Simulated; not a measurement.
# States layer by layer in Sc/Cr(100)

The density of states of Sc/Cr(100), projected onto the atoms of each layer (PBE, 5 × 5 k-points in the plane). Symbols along the top name the layers, the dashed line is the Fermi level. The brightest or darkest 1 % of values share one colour.

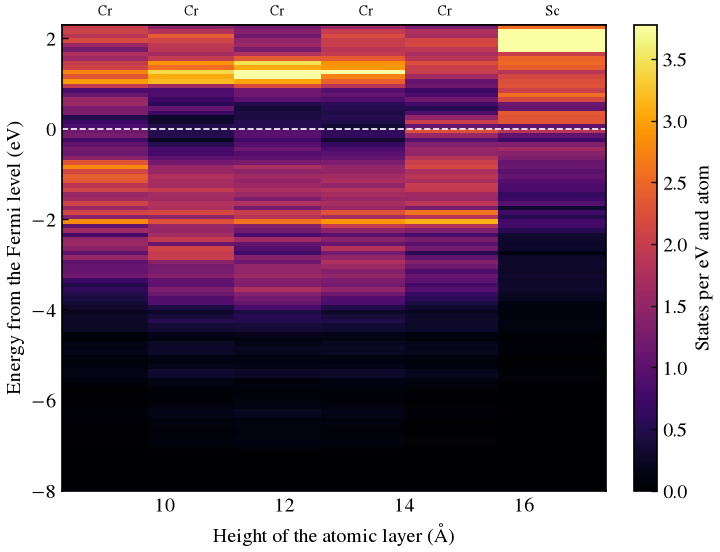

Within 1 eV of the Fermi level the Sc layer at 16.5 Å has the most states, 1.59 per eV and atom, and the Cr layer at 10.4 Å the fewest, 0.81. There is one Sc atom to 16.6 Å² of surface. Sc sits on the upper face alone, in hollows; whether it would rather sit elsewhere isn't told here. The lower face is bare. Only some of the empty bands were computed, so the map stops below the last of them and may lack states near its top.

Cost of the run (relaxation of atoms and DOS, PBE, spin-polarised, ScCr10, 22 atoms, k-mesh 5×5×1, cutoff 420 eV): 11 min of wall time on 4 threads of Intel Xeon Platinum 8124M at 3.00GHz (Skylake/Cascade Lake), shared host.
